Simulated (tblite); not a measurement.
# Run report: C8H16P (charge +1), geometry relaxation (part 1 of 4)

The run: geometry relaxation of C8H16P, charge +1. Method and program: GFN2-xTB geometry optimisation, gas phase (tblite 0.8.0).

It belongs to a series of runs on one base structure; here: phosphine turned into its P-ethylated cation.

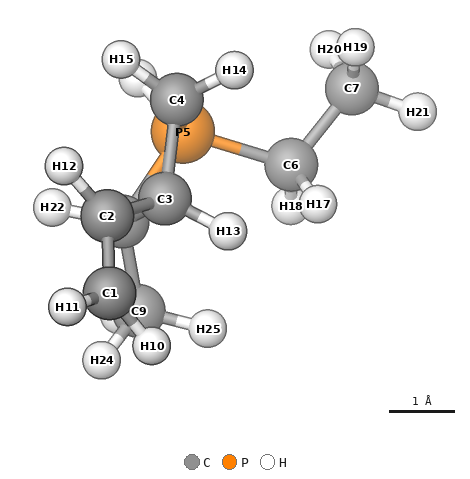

Fig. 1: The starting structure (ball-and-stick view, seen at a tilt; atoms are numbered from 1 in the order of the input). Bond lengths as drawn: C–C 1.33 to 1.57 Å, C–H 1.08 to 1.11 Å, C–P 1.78 to 1.81 Å and H–P 1.41 Å.

Input file
```
{"job": {"kind": "relax", "xc": "GFN2-xTB", "basis": "xTB"}, "charge": 1, "multiplicity": 1}
C     -3.215800     1.153000    -0.338100
C     -2.208500     0.687900    -1.071800
C     -0.871400     0.430300    -0.420600
C      0.300200     0.324800    -1.453800
P      1.018800    -0.869700    -0.299400
C      1.882700     0.050300     0.953600
C      3.265900     0.500800     0.501500
C     -0.710300    -1.016900     0.157000
C     -1.069000    -1.239300     1.608400
H     -3.130600     1.370500     0.726800
H     -4.194400     1.334500    -0.798100
H     -2.336700     0.468900    -2.118100
H     -0.673800     1.210900     0.336200
H      0.859400     1.242600    -1.622000
H      0.035200    -0.112200    -2.412000
H      1.590600    -2.012000    -0.886200
H      1.320200     0.930700     1.282500
H      1.995900    -0.603100     1.832100
H      3.190000     1.168600    -0.352400
H      3.875300    -0.362900     0.214200
H      3.780500     1.032800     1.314700
H     -1.208300    -1.781700    -0.466200
H     -0.710200    -2.204600     1.961200
H     -2.165600    -1.214700     1.746600
H     -0.631000    -0.465400     2.254400
```

The first line tells a small driver script what to run in tblite; the rest is the geometry in Å.

Run as:
```bash
OMP_NUM_THREADS=1 python <driver script> task.json out
```

Output
```
step      E/eV     max force
  0    -743.79280    1.528
  1    -743.89535    0.624
  2    -743.93160    0.553
  3    -743.95619    0.413
  4    -743.97672    0.322
  5    -743.99598    0.333
  6    -744.00787    0.334
  7    -744.02130    0.243
  8    -744.03011    0.207
  9    -744.03662    0.184
 10    -744.04140    0.181
 11    -744.04544    0.169
 12    -744.04898    0.150
 13    -744.05260    0.165
 14    -744.05682    0.200
 15    -744.06155    0.192
 16    -744.06595    0.146
 17    -744.06975    0.124
 18    -744.07352    0.153
 19    -744.07767    0.155
 20    -744.08176    0.141
 21    -744.08517    0.120
 22    -744.08815    0.110
 23    -744.09145    0.142
 24    -744.09502    0.134
 25    -744.09802    0.117
 26    -744.10008    0.091
 27    -744.10160    0.093
 28    -744.10319    0.095
 29    -744.10510    0.113
 30    -744.10708    0.114
 31    -744.10884    0.085
 32    -744.11044    0.081
 33    -744.11213    0.095
 34    -744.11399    0.099
 35    -744.11585    0.080
 36    -744.11757    0.087
 37    -744.11938    0.096
 38    -744.12184    0.133
 39    -744.12521    0.178
 40    -744.12892    0.159
 41    -744.13189    0.105
 42    -744.13390    0.080
 43    -744.13552    0.087
 44    -744.13718    0.109
 45    -744.13868    0.087
 46    -744.13962    0.075
 47    -744.14050    0.074
 48    -744.14123    0.064
 49    -744.14232    0.061
 50    -744.14298    0.063
 51    -744.14383    0.082
 52    -744.14462    0.077
 53    -744.14560    0.050
 54    -744.14657    0.066
 55    -744.14754    0.090
 56    -744.14858    0.095
 57    -744.14979    0.080
 58    -744.15097    0.061
 59    -744.15196    0.059
 60    -744.15284    0.070
 61    -744.15387    0.071
 62    -744.15520    0.079
 63    -744.15654    0.069
 64    -744.15746    0.054
 65    -744.15800    0.048
 66    -744.15848    0.054
 67    -744.15903    0.053
 68    -744.16008    0.060
 69    -744.16051    0.057
 70    -744.16110    0.038
 71    -744.16154    0.043
 72    -744.16196    0.038
 73    -744.16226    0.034
 74    -744.16251    0.029
 75    -744.16275    0.034
 76    -744.16298    0.032
 77    -744.16320    0.027
 78    -744.16339    0.030
 79    -744.16358    0.036
 80    -744.16377    0.041
 81    -744.16396    0.040
 82    -744.16412    0.031
 83    -744.16428    0.030
 84    -744.16446    0.031
 85    -744.16467    0.034
 86    -744.16482    0.028
 87    -744.16493    0.019
 88    -744.16500    0.016
 89    -744.16508    0.024
 90    -744.16517    0.032
 91    -744.16526    0.026
 92    -744.16535    0.020
 93    -744.16543    0.017
 94    -744.16551    0.027
 95    -744.16560    0.031
 96    -744.16569    0.021
 97    -744.16576    0.017
 98    -744.16581    0.018
 99    -744.16587    0.019
100    -744.16595    0.024
101    -744.16603    0.019
102    -744.16609    0.015
103    -744.16613    0.012
104    -744.16616    0.013
105    -744.16620    0.019
106    -744.16624    0.017
107    -744.16628    0.013
108    -744.16631    0.013
109    -744.16633    0.009
```

Trajectory as extended XYZ (Å, eV, eV/Å), 33 of the 110 frames kept, from step=0 to step=109
```
25
Properties=species:S:1:pos:R:3:forces:R:3 step=0 energy=-743.79280
C    -3.2158    1.1530   -0.3381   -0.4000   0.0120  -0.4640
C    -2.2085    0.6879   -1.0718   -0.2770   0.3740   1.1580
C    -0.8714    0.4303   -0.4206   -0.7310   0.0870  -1.2100
C     0.3002    0.3248   -1.4538    0.2660   0.2150   0.4430
P     1.0188   -0.8697   -0.2994    0.1490  -0.3890  -1.0230
C     1.8827    0.0503    0.9536    1.0280  -0.0840   1.1270
C     3.2659    0.5008    0.5015    0.4470  -0.0420   0.0050
C    -0.7103   -1.0169    0.1570   -0.6430  -0.1400   0.3350
C    -1.0690   -1.2393    1.6084   -0.3740   0.2040   0.5350
H    -3.1306    1.3705    0.7268    0.0070  -0.0610  -0.4860
H    -4.1944    1.3345   -0.7981    0.5350  -0.1080   0.3700
H    -2.3367    0.4689   -2.1181    0.1230  -0.0620   0.0060
H    -0.6738    1.2109    0.3362   -0.1420  -0.4660  -0.2810
H     0.8594    1.2426   -1.6220    0.0240   0.0330  -0.0420
H     0.0352   -0.1122   -2.4120   -0.2480  -0.0220   0.0160
H     1.5906   -2.0120   -0.8862    0.2800   0.3540   0.4100
H     1.3202    0.9307    1.2825   -0.2420  -0.1920  -0.2470
H     1.9959   -0.6031    1.8321   -0.0290   0.0270  -0.0190
H     3.1900    1.1686   -0.3524    0.0880   0.0460  -0.0270
H     3.8753   -0.3629    0.2142   -0.0340   0.2260   0.0610
H     3.7805    1.0328    1.3147   -0.1920  -0.2110  -0.3190
H    -1.2083   -1.7817   -0.4662    0.0560   0.4150   0.0320
H    -0.7102   -2.2046    1.9612   -0.0600  -0.0290  -0.0530
H    -2.1656   -1.2147    1.7466    0.5500   0.0130  -0.1230
H    -0.6310   -0.4654    2.2544   -0.1800  -0.2030  -0.2020
25
Properties=species:S:1:pos:R:3:forces:R:3 step=3 energy=-743.95619
C    -3.2309    1.1568   -0.3428   -0.2730   0.1100   0.0780
C    -2.2264    0.6999   -1.0533    0.2240  -0.1240  -0.2890
C    -0.8947    0.4306   -0.4587   -0.0070  -0.1550   0.0990
C     0.3034    0.3329   -1.4482   -0.0880   0.0680  -0.0680
P     1.0243   -0.8731   -0.3189   -0.0270   0.1750   0.3730
C     1.9218    0.0436    0.9832   -0.1320  -0.1950  -0.1390
C     3.2833    0.5006    0.4989    0.0190  -0.0270  -0.0360
C    -0.7314   -1.0117    0.1670    0.1380   0.1240  -0.1470
C    -1.0764   -1.2365    1.6245    0.0800   0.0230  -0.1870
H    -3.1323    1.3694    0.7033   -0.0190   0.0960   0.1730
H    -4.1853    1.3316   -0.7869   -0.2980   0.0400  -0.0460
H    -2.3297    0.4688   -2.1021   -0.0710  -0.0130  -0.0510
H    -0.6843    1.1792    0.3146   -0.0890  -0.1090  -0.0820
H     0.8628    1.2481   -1.6242    0.0000   0.0570  -0.0170
H     0.0233   -0.1093   -2.4042   -0.0850   0.0170  -0.0040
H     1.6145   -1.9991   -0.8674    0.3250   0.0600   0.1280
H     1.3094    0.9138    1.2667    0.0160  -0.2600  -0.1390
H     1.9990   -0.6119    1.8473    0.1270  -0.0990   0.2040
H     3.1951    1.1701   -0.3527    0.0420   0.0170  -0.0270
H     3.8813   -0.3562    0.2151    0.2310  -0.0530  -0.0600
H     3.7785    1.0268    1.3032    0.2030   0.1010   0.0640
H    -1.2117   -1.7629   -0.4669   -0.1190   0.0830  -0.0270
H    -0.7152   -2.2051    1.9589   -0.0260  -0.0600   0.0050
H    -2.1512   -1.2131    1.7438   -0.1800   0.0190   0.0660
H    -0.6382   -0.4691    2.2506    0.0080   0.1040   0.1290
25
Properties=species:S:1:pos:R:3:forces:R:3 step=7 energy=-744.02130
C    -3.2558    1.1654   -0.3484    0.0200  -0.0250  -0.0550
C    -2.2457    0.6997   -1.0641   -0.1300  -0.0340   0.0270
C    -0.9096    0.4183   -0.4706   -0.0450   0.1530   0.0310
C     0.2977    0.3417   -1.4492    0.0100  -0.0600   0.0400
P     1.0293   -0.8642   -0.3014    0.0120  -0.0820  -0.1780
C     1.9423    0.0069    0.9929    0.1390   0.0620   0.0090
C     3.3037    0.4923    0.4987    0.0640  -0.0360   0.0290
C    -0.7316   -1.0049    0.1578   -0.0960  -0.0640   0.0710
C    -1.0790   -1.2281    1.6175   -0.0670  -0.0040   0.0660
H    -3.1418    1.3850    0.7053   -0.0790   0.0130  -0.1720
H    -4.2268    1.3367   -0.7841    0.0990  -0.0060   0.0780
H    -2.3435    0.4643   -2.1133   -0.1280   0.0000  -0.0210
H    -0.7063    1.1556    0.3016   -0.0360   0.1880   0.1500
H     0.8582    1.2602   -1.6286   -0.1090  -0.0400   0.0080
H     0.0043   -0.1051   -2.4004    0.0660  -0.0030   0.0110
H     1.6873   -1.9675   -0.8233    0.1390   0.0360   0.0480
H     1.3046    0.8620    1.2394    0.0510   0.0320   0.1320
H     2.0265   -0.6285    1.8814    0.0850   0.0090  -0.0970
H     3.2055    1.1681   -0.3531   -0.0120  -0.1140   0.0840
H     3.9252   -0.3528    0.2059    0.0480   0.0800   0.0080
H     3.8088    1.0340    1.2973    0.0000  -0.0660  -0.0660
H    -1.2330   -1.7400   -0.4743   -0.0080  -0.1010  -0.0360
H    -0.7256   -2.2051    1.9517   -0.0280   0.0860  -0.0470
H    -2.1598   -1.2077    1.7498    0.0370   0.0350  -0.0400
H    -0.6459   -0.4623    2.2623   -0.0320  -0.0600  -0.0790
25
Properties=species:S:1:pos:R:3:forces:R:3 step=10 energy=-744.04140
C    -3.2654    1.1666   -0.3557   -0.0050  -0.0180  -0.0140
C    -2.2598    0.6928   -1.0699    0.0640   0.0110  -0.0010
C    -0.9176    0.4270   -0.4659   -0.0270  -0.0370  -0.0040
C     0.2932    0.3395   -1.4448   -0.0830   0.0450   0.0190
P     1.0315   -0.8679   -0.3056   -0.0140   0.0440   0.1170
C     1.9577   -0.0027    0.9932   -0.0150   0.0400  -0.0260
C     3.3170    0.4842    0.5020    0.0170   0.0060  -0.0390
C    -0.7389   -1.0077    0.1571   -0.0390   0.0990  -0.0290
C    -1.0867   -1.2247    1.6162   -0.0040  -0.0220  -0.0460
H    -3.1547    1.3948    0.6927   -0.0140   0.0220  -0.0350
H    -4.2381    1.3390   -0.7774   -0.0080  -0.0100  -0.0410
H    -2.3667    0.4615   -2.1230   -0.0360  -0.0200   0.1260
H    -0.7202    1.1712    0.3144   -0.0830  -0.0430  -0.0980
H     0.8432    1.2607   -1.6291   -0.0150   0.0100   0.0150
H     0.0051   -0.1049   -2.3993    0.0180  -0.0180   0.0400
H     1.7338   -1.9518   -0.8022    0.0680  -0.0380  -0.0590
H     1.3127    0.8456    1.2467    0.1090   0.0660   0.1280
H     2.0491   -0.6341    1.8811    0.0480  -0.0730  -0.0690
H     3.2079    1.1554   -0.3461   -0.0040   0.0100  -0.0540
H     3.9512   -0.3454    0.2023    0.0330  -0.0480   0.0130
H     3.8242    1.0314    1.2912    0.0050  -0.0230   0.0470
H    -1.2418   -1.7432   -0.4800    0.0460  -0.0010   0.0420
H    -0.7323   -2.1980    1.9447   -0.0090  -0.0610   0.0330
H    -2.1642   -1.2011    1.7484   -0.0640   0.0280  -0.0310
H    -0.6511   -0.4639    2.2598    0.0110   0.0290  -0.0340
25
Properties=species:S:1:pos:R:3:forces:R:3 step=14 energy=-744.05682
C    -3.2757    1.1659   -0.3631   -0.0380   0.0490   0.0340
C    -2.2664    0.6914   -1.0697   -0.1220  -0.0270   0.0090
C    -0.9293    0.4264   -0.4660   -0.0060  -0.0100  -0.0240
C     0.2810    0.3439   -1.4360    0.1040  -0.0310  -0.0190
P     1.0325   -0.8640   -0.2953    0.0260   0.0470  -0.0780
C     1.9710   -0.0015    0.9941    0.0600  -0.0130   0.0530
C     3.3320    0.4795    0.4966    0.0040   0.0020   0.0000
C    -0.7484   -1.0000    0.1559    0.0850  -0.1210   0.0460
C    -1.0972   -1.2252    1.6112   -0.0190   0.0210   0.0450
H    -3.1672    1.4088    0.6797   -0.0090   0.0340   0.0630
H    -4.2480    1.3369   -0.7858   -0.0060  -0.0230  -0.0640
H    -2.3912    0.4499   -2.1120    0.0270  -0.0800  -0.1000
H    -0.7485    1.1769    0.3062    0.0210   0.0080   0.0390
H     0.8274    1.2653   -1.6248   -0.0020   0.0400   0.0220
H     0.0081   -0.1100   -2.3893   -0.0310  -0.0160   0.0040
H     1.7751   -1.9376   -0.7963   -0.1330   0.1470   0.0260
H     1.3471    0.8511    1.2854    0.0770   0.0020   0.0570
H     2.0780   -0.6562    1.8627    0.0250  -0.0520   0.0000
H     3.2123    1.1482   -0.3537    0.0750  -0.0020   0.0000
H     3.9743   -0.3495    0.2030   -0.0640   0.0070  -0.0010
H     3.8352    1.0229    1.2939   -0.0090  -0.0020  -0.0550
H    -1.2375   -1.7459   -0.4767    0.0040  -0.0090  -0.0370
H    -0.7434   -2.2013    1.9437   -0.0730   0.0470  -0.0210
H    -2.1775   -1.1903    1.7394    0.0300  -0.0060  -0.0090
H    -0.6546   -0.4614    2.2480   -0.0250  -0.0120   0.0080
25
Properties=species:S:1:pos:R:3:forces:R:3 step=17 energy=-744.06975
C    -3.2924    1.1729   -0.3652    0.0440  -0.0200  -0.0520
C    -2.2862    0.6838   -1.0702   -0.0040  -0.1070   0.0000
C    -0.9416    0.4203   -0.4693   -0.0310   0.0410   0.0190
C     0.2803    0.3471   -1.4311   -0.0770   0.0540  -0.0250
P     1.0365   -0.8477   -0.2883   -0.0240   0.1100   0.0310
C     1.9898   -0.0032    1.0022    0.0560   0.0060   0.0190
C     3.3466    0.4755    0.4899    0.0100  -0.0140   0.0230
C    -0.7437   -1.0058    0.1579   -0.0500   0.0450  -0.0350
C    -1.1085   -1.2228    1.6094    0.0210   0.0110  -0.0140
H    -3.1810    1.4290    0.6787   -0.0580   0.0080  -0.1090
H    -4.2618    1.3314   -0.8062    0.0540   0.0040   0.0610
H    -2.4100    0.4247   -2.1126    0.0030  -0.0330   0.0340
H    -0.7739    1.1780    0.2993    0.0700  -0.0260   0.0690
H     0.8130    1.2776   -1.6173   -0.0100   0.0030  -0.0170
H     0.0057   -0.1179   -2.3787    0.0260   0.0180  -0.0280
H     1.7935   -1.9012   -0.7891   -0.0910   0.0260  -0.0320
H     1.3955    0.8558    1.3335   -0.0010  -0.0730   0.0200
H     2.1110   -0.6885    1.8456    0.0160   0.0010   0.0340
H     3.2296    1.1429   -0.3637    0.0570  -0.0370   0.0600
H     3.9873   -0.3560    0.2028   -0.0470   0.0000  -0.0350
H     3.8466    1.0163    1.2900    0.0440   0.0400  -0.0700
H    -1.2308   -1.7490   -0.4781    0.0360  -0.0640  -0.0440
H    -0.7664   -2.2007    1.9420   -0.0430   0.0050   0.0390
H    -2.1891   -1.1803    1.7291    0.0220   0.0120  -0.0150
H    -0.6613   -0.4583    2.2400   -0.0240  -0.0090   0.0680
25
Properties=species:S:1:pos:R:3:forces:R:3 step=20 energy=-744.08176
C    -3.3020    1.1758   -0.3750   -0.0180  -0.0600  -0.0440
C    -2.3036    0.6608   -1.0700    0.1150   0.0440  -0.0080
C    -0.9564    0.4199   -0.4690    0.0240  -0.0320   0.0270
C     0.2692    0.3589   -1.4299   -0.0670   0.0610   0.0250
P     1.0360   -0.8168   -0.2791   -0.0340  -0.0310   0.0510
C     2.0140   -0.0048    1.0146   -0.0640  -0.0180   0.0110
C     3.3622    0.4700    0.4878    0.0450  -0.0010   0.0030
C    -0.7448   -1.0069    0.1553   -0.0080   0.0580  -0.0050
C    -1.1166   -1.2184    1.6064   -0.0180  -0.0110  -0.0200
H    -3.2017    1.4497    0.6629    0.0150   0.0210  -0.0390
H    -4.2678    1.3272   -0.8173   -0.0780   0.0190  -0.0090
H    -2.4257    0.3934   -2.1106   -0.0040  -0.0610   0.0530
H    -0.7849    1.1749    0.3053   -0.0050  -0.0610  -0.0060
H     0.7977    1.2910   -1.6139   -0.0430   0.0480  -0.0590
H     0.0076   -0.1217   -2.3743    0.0290   0.0570  -0.0130
H     1.7898   -1.8616   -0.7890   -0.0360  -0.0500  -0.0690
H     1.4394    0.8497    1.3827   -0.0670  -0.0250   0.0310
H     2.1435   -0.7174    1.8350    0.0140   0.0270   0.0280
H     3.2546    1.1339   -0.3654   -0.0470   0.0310  -0.0480
H     3.9911   -0.3643    0.1964    0.0650  -0.0820  -0.0310
H     3.8662    1.0178    1.2759    0.1300   0.0380   0.0400
H    -1.2165   -1.7613   -0.4858    0.0870   0.0320   0.0420
H    -0.7947   -2.1990    1.9467    0.0220  -0.0300   0.0290
H    -2.1961   -1.1689    1.7172   -0.0510   0.0400  -0.0120
H    -0.6716   -0.4578    2.2440   -0.0070  -0.0120   0.0240
```
